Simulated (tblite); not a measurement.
**Al2H4SO4 ([(OH)2Al]2S): GFN2-xTB**

What is the vertical electron affinity of Al2H4SO4 ([(OH)2Al]2S) at GFN2-xTB? 

Program for the calculation: tblite 0.8.0.

5 further runs of the same task are left out: 3 that didn't finish, 2 set aside as unsound or not needed.

## (1) The molecule

The species is Al2H4SO4 (11 atoms), meant as a singlet with charge 0. Geometry: a GFN1-xTB relaxation, a rough one for these elements and not checked as a minimum.

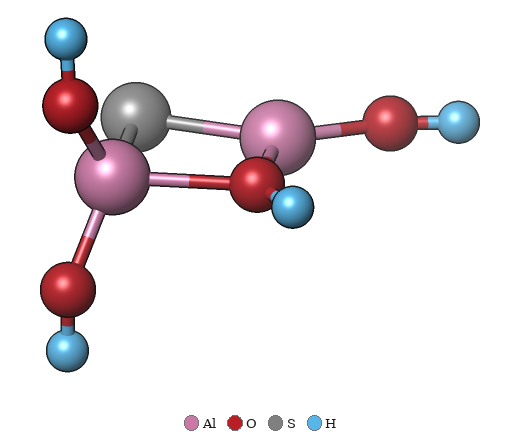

The structure, seen from a chosen angle (aluminium pink, oxygen red, sulfur grey, hydrogen blue).

## (2) The charge distribution at GFN2-xTB

Input file job.py:

```python
import json
import numpy as np
from tblite.interface import Calculator

symbols = ["Al", "O", "O", "S", "Al", "O", "O", "H", "H", "H", "H"]
numbers = np.array([13, 8, 8, 16, 13, 8, 8, 1, 1, 1, 1])
positions = np.array([  # bohr
    [0.749144, -2.108651, 0.825187],
    [1.429937, -2.355128, 3.955839],
    [3.018573, -3.655581, -0.842497],
    [-3.285289, -2.074428, -0.521394],
    [-2.221241, 1.675809, -1.191038],
    [-3.440492, 4.361450, -2.335248],
    [0.967615, 1.593512, -0.102839],
    [0.648743, -2.076847, 5.555115],
    [3.407894, -4.117921, -2.539263],
    [-3.668922, 6.060937, -2.874425],
    [2.394056, 2.696847, 0.070600],
])

xtb = Calculator("GFN2-xTB", numbers, positions, charge=0, uhf=0)
xtb.set("verbosity", 0)
xtb.add("bond-orders")
xtb.add("molecular-multipoles")
res = xtb.singlepoint()

thr = 0.3
print(f"Total energy: {res.get('energy') * 27.211386:.8f} eV")
eps = np.atleast_2d(res.get("orbital-energies")) * 27.211386
occ = np.atleast_2d(res.get("orbital-occupations"))
filled = occ.sum(axis=0) if eps.shape[0] == 1 else occ[0]
homo = np.nonzero(filled > 0.5)[0].max()
print("  MO   occupation   energy/eV")
for i in range(max(0, homo - 4), min(eps.shape[1], homo + 5)):
    print(f"{i + 1:4d} {filled[i]:10.4f} {eps[0, i]:12.4f}")
mu = res.get("dipole") * 2.541746
print(f"Dipole moment: {np.linalg.norm(mu):.4f} D, components " + " ".join(f"{c:.4f}" for c in mu))
q = res.get("charges")
print("atom     charge    atomic energy/Eh")
for i, (s, e) in enumerate(zip(symbols, res.get("energies"))):
    print(f"{s:<2}{i + 1:<3} {q[i]:9.4f} {e:14.6f}")
bo = res.get("bond-orders")
bo = bo[..., 0] if bo.ndim == 3 else bo
print("Bond orders above {}:".format(thr))
for i in range(len(symbols)):
    for k in range(i):
        if bo[i, k] > thr:
            print(f"  {symbols[k]}{k + 1}-{symbols[i]}{i + 1}  {bo[i, k]:.3f}")
print("traceless quadrupole (xx xy yy xz yz zz, e bohr^2):", np.round(res.get("quadrupole"), 4))
out = {k: np.asarray(res.get(k)).tolist() for k in ("energy", "gradient", "charges", "dipole", "orbital-energies", "orbital-occupations", "bond-orders", "energies", "quadrupole")}
out.update(symbols=symbols, positions=(positions * 0.529177210903).tolist())
json.dump(out, open("results.json", "w"))
```

The run is started by

```console
$ python job.py
```

Standard output:

```text
Total energy: -653.92966268 eV
  MO   occupation   energy/eV
  16     2.0000     -11.8840
  17     2.0000     -11.7522
  18     2.0000     -11.5978
  19     2.0000     -10.9205
  20     2.0000     -10.5138
  21     0.0000      -7.3822
  22     0.0000      -3.9040
  23     0.0000      -3.7749
  24     0.0000      -2.8603
Dipole moment: 5.6030 D, components 0.7967 5.4103 -1.2197
atom     charge    atomic energy/Eh
Al1      0.4475      -1.274095
O 2     -0.5079      -4.136555
O 3     -0.5077      -4.136479
S 4     -0.2197      -3.346391
Al5      0.4494      -1.189966
O 6     -0.4955      -4.141361
O 7     -0.4069      -4.109281
H 8      0.3008      -0.431282
H 9      0.3003      -0.431454
H 10     0.3183      -0.420084
H 11     0.3213      -0.414526
Bond orders above 0.3:
  Al1-O2  1.228
  Al1-O3  1.228
  Al1-S4  0.790
  S4-Al5  1.364
  Al5-O6  1.309
  Al1-O7  0.490
  Al5-O7  0.934
  O2-H8  0.873
  O3-H9  0.873
  O6-H10  0.850
  O7-H11  0.851
traceless quadrupole (xx xy yy xz yz zz, e bohr^2): [ -8.8027  -1.4706   2.4784 -11.5396   1.8633   6.3242]
```

It took 0.14 s on 1 thread of Arm Neoverse V2, shared host.

Atomic charges (e):

| atom | Mulliken |
| --- | --- |
| Al1 | +0.448 |
| O2 | -0.508 |
| O3 | -0.508 |
| S4 | -0.220 |
| Al5 | +0.449 |
| O6 | -0.495 |
| O7 | -0.407 |
| H8 | +0.301 |
| H9 | +0.300 |
| H10 | +0.318 |
| H11 | +0.321 |

## (3) The doublet anion: a single-point energy at GFN2-xTB

Input file molecule.xyz:

```xyz
11

Al     0.396430    -1.115850     0.436670
O      0.756690    -1.246280     2.093340
O      1.597360    -1.934450    -0.445830
S     -1.738500    -1.097740    -0.275910
Al    -1.175430     0.886800    -0.630270
O     -1.820630     2.307980    -1.235760
O      0.512040     0.843250    -0.054420
H      0.343300    -1.099020     2.939640
H      1.803380    -2.179110    -1.343720
H     -1.941510     3.207310    -1.521080
H      1.266880     1.427110     0.037360
```

Input file run.py:

```python
# GFN2-xTB single point
import json
import numpy as np
from tblite.interface import Calculator
from tblite.interface import symbols_to_numbers

symbols = list(map(str, np.loadtxt("molecule.xyz", skiprows=2, usecols=0, dtype=str, ndmin=1)))
numbers = np.array(symbols_to_numbers(symbols))
positions = np.loadtxt("molecule.xyz", skiprows=2, usecols=(1, 2, 3), ndmin=2) / 0.529177210903

calculator = Calculator("GFN2-xTB", numbers, positions, charge=-1, uhf=1)
calculator.set("max-iter", 80)
wfn = calculator.singlepoint()

print(f"Energy: {wfn.get('energy') * 2625.4996:.8f} kJ/mol")
eps = np.atleast_2d(wfn.get("orbital-energies")) * 27.211386
occ = np.atleast_2d(wfn.get("orbital-occupations"))
filled = occ.sum(axis=0) if eps.shape[0] == 1 else occ[0]
homo = np.nonzero(filled > 0.5)[0].max()
print(f"HOMO {eps[0, homo]:.4f} eV")
if homo + 1 < eps.shape[1]:
    print(f"LUMO {eps[0, homo + 1]:.4f} eV, gap {eps[0, homo + 1] - eps[0, homo]:.4f} eV")
mu = wfn.get("dipole") * 2.541746
print(f"Dipole moment: {np.linalg.norm(mu):.4f} D, components " + " ".join(f"{c:.4f}" for c in mu))
q = wfn.get("charges")
print("Charges:", " ".join(f"{s}{i + 1}={c:+.4f}" for i, (s, c) in enumerate(zip(symbols, q))))
out = {k: np.asarray(wfn.get(k)).tolist() for k in ("energy", "gradient", "charges", "dipole", "orbital-energies", "orbital-occupations")}
out.update(symbols=symbols, positions=(positions * 0.529177210903).tolist())
json.dump(out, open("results.json", "w"))
```

The run is started by

```console
$ python run.py
```

Standard output:

```text
------------------------------------------------------------
  cycle        total energy    energy error   density error
------------------------------------------------------------
      1     -23.81263498525  -2.3956825E+01   5.1401293E-01
      2     -24.14780846730  -3.3517348E-01   3.1117518E-01
      3     -24.18860487797  -4.0796411E-02   1.8073928E-01
      4     -24.19524314708  -6.6382691E-03   9.7022304E-02
      5     -24.19506186362   1.8128346E-04   6.3371894E-02
      6     -24.19884677988  -3.7849163E-03   1.3128939E-02
      7     -24.19925175279  -4.0497292E-04   9.0305911E-03
      8     -24.19927697710  -2.5224307E-05   3.1913616E-03
      9     -24.19930091811  -2.3941006E-05   2.0290811E-03
     10     -24.19930722575  -6.3076449E-06   5.7503071E-04
     11     -24.19930766759  -4.4184187E-07   1.7395917E-04
     12     -24.19930773141  -6.3819471E-08   6.7211467E-05
     13     -24.19930773307  -1.6624391E-09   3.7663694E-05
     14     -24.19930773561  -2.5324418E-09   1.2486514E-05
------------------------------------------------------------

 total:                                   0.007 sec
Energy: -63535.27278011 kJ/mol
HOMO -1.7485 eV
LUMO 0.8197 eV, gap 2.5682 eV
Dipole moment: 7.2164 D, components 5.8186 4.1981 0.7721
Charges: Al1=+0.4361 O2=-0.5533 O3=-0.5532 S4=-0.5593 Al5=+0.2871 O6=-0.6047 O7=-0.4452 H8=+0.2661 H9=+0.2659 H10=+0.2093 H11=+0.2512
```

Wall time 0.14 s (1 thread of Arm Neoverse V2, shared host).

## (4) Summary of results

At GFN2-xTB:

```
                                            quantity         value
                      singlet Al2H4SO4: total energy  -24.03147 Eh
                     singlet Al2H4SO4: dipole moment        5.60 D
                       singlet Al2H4SO4: HOMO energy     -10.51 eV
                       singlet Al2H4SO4: LUMO energy      -7.38 eV
                     singlet Al2H4SO4: HOMO–LUMO gap       3.13 eV
          singlet Al2H4SO4: largest force on an atom    2.066 eV/Å
                         doublet anion: total energy  -24.19931 Eh
doublet anion: HOMO energy (as the program lists it)      -1.75 eV
doublet anion: LUMO energy (as the program lists it)       0.82 eV
             doublet anion: largest force on an atom    3.576 eV/Å
   vertical electron affinity (to the doublet anion)      4.567 eV
```

At fixed nuclei the extra electron is bound by 4.57 eV (105 kcal/mol). The largest force (singlet Al2H4SO4) is 2.07 eV/Å: the shape isn't a stationary point for this species at this level. A minimal valence basis can't be trusted even for the sign of an electron affinity. xTB total energies overstate such differences by several eV unless an empirical shift is taken off; none is applied here. Mulliken charges (singlet Al2H4SO4) run from -0.51 on O2 to +0.45 on Al5. Mulliken charges (doublet anion) run from -0.60 on O6 to +0.44 on Al1.
